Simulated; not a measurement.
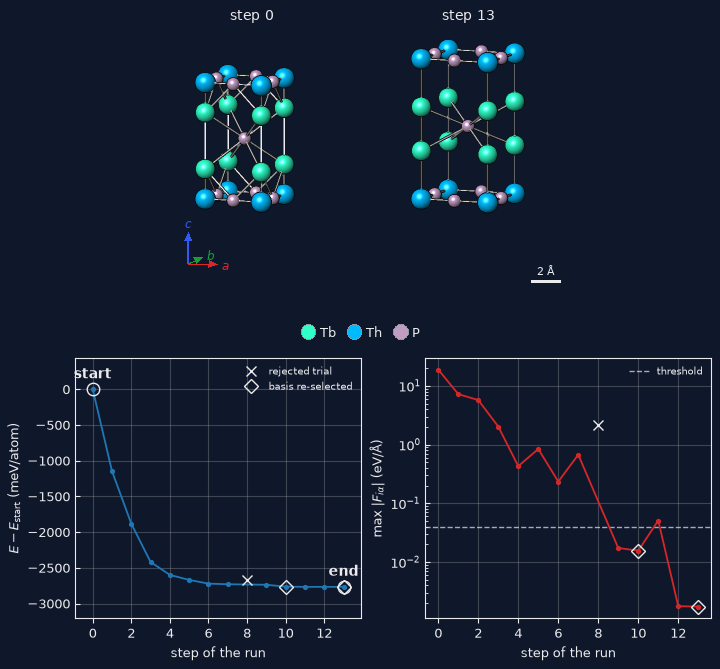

First and last geometry of a relaxation of crystalline Tb₂ThP₃ (a generated structure, set up in P4/mmm) (coarse preliminary run), with the history of the run. A ball-and-stick model of the cell of the calculation, seen slightly off an axis.

All numbers below come from DFT PBE, scalar-relativistic, plane waves, PAW; 4f electrons in the core of a trivalent norm-conserving potential.

Input
```yaml
crystal:
  lattice:
    - [4.27665286, 0.0, 0.0]
    - [0.0, 4.27665286, 0.0]
    - [0.0, 0.0, 8.30499347]
  atoms:
    - { symbol: Tb, position: [0.0, 0.0, 0.74258402] }
    - { symbol: Tb, position: [0.0, 0.0, 0.25741598] }
    - { symbol: Th, position: [0.0, 0.0, 0.0] }
    - { symbol: P, position: [0.0, 0.5, 0.0] }
    - { symbol: P, position: [0.5, 0.0, 0.0] }
    - { symbol: P, position: [0.5, 0.5, 0.5] }
basis:
  ecutwfc: 690
kpoints:
  mp_grid: { grid: [4, 4, 2] }
hamiltonian:
  xc: pbe
  pseudopotentials:
    kind: paw
    paw: { Tb: "pseudopotentials/pbe/nc/lanthanide_3plus/Tb.nc.paw" }
scf:
  occupations: { method: gaussian, width: 0.1 }
  lower_state_search: "off"
output:
  forces: true
  stress: true
  eigenvalues: true
relax:
  adjacent_minimum: "off"
  f_tol: 0.04
  max_steps: 70
  cell: { stress_tol: 0.4 }
```

Command:
```bash
dft run input.yaml --threads 1 --pin off --max-ram 2560MiB --backend cpu --events-out ev --progress --plain --runs-dir out
```

> What do the curves and the structures tell?

It converged. Over 10 accepted moves (13 points after the start) the energy falls by 2765 meV per atom. The largest force component goes from 19 to 0.0017 eV/Å. Pressure: 52.12 GPa at the start and 0.02 GPa at the end. The line search rejected the trial step at point 8 of the run, counted from 0. At 2 points the geometry stayed and the basis and grid were re-selected for the new cell (energy shift of 26.3 meV per atom at most each time). The largest moves relative to the cell, 0.87 Å, are those of Tb1 and Tb2. Tb2 goes along +c. P and Th stay in place. Cell: a = b 4.277 → 5.068 Å (+18.5 %), c 8.305 → 10.000 Å (+20.4 %). Volume +69.1 %. Near-neighbour distances that change, for instance: Tb1–Th3 2.138 → 3.442 Å, Tb1–P4 3.024 → 4.274 Å, Tb1–Tb2 4.029 → 3.116 Å, Th3–P4 2.138 → 2.534 Å. New near contacts form, among them: Tb1–Tb2 (4.03 → 3.12 Å). Near contacts open, among them: Tb1–P4 (3.02 → 4.27 Å), Tb1–P5 (3.02 → 4.27 Å), Tb2–P4 (3.02 → 4.27 Å), Tb2–P5 (3.02 → 4.27 Å). The space group stays P4/mmm (No. 123). Cost: 3 min on 1 thread of Arm Neoverse V1 (shared host), peak memory 0.66 GiB.

Limits of the set-up: the k-point mesh may be coarse for a cell with partly filled bands.
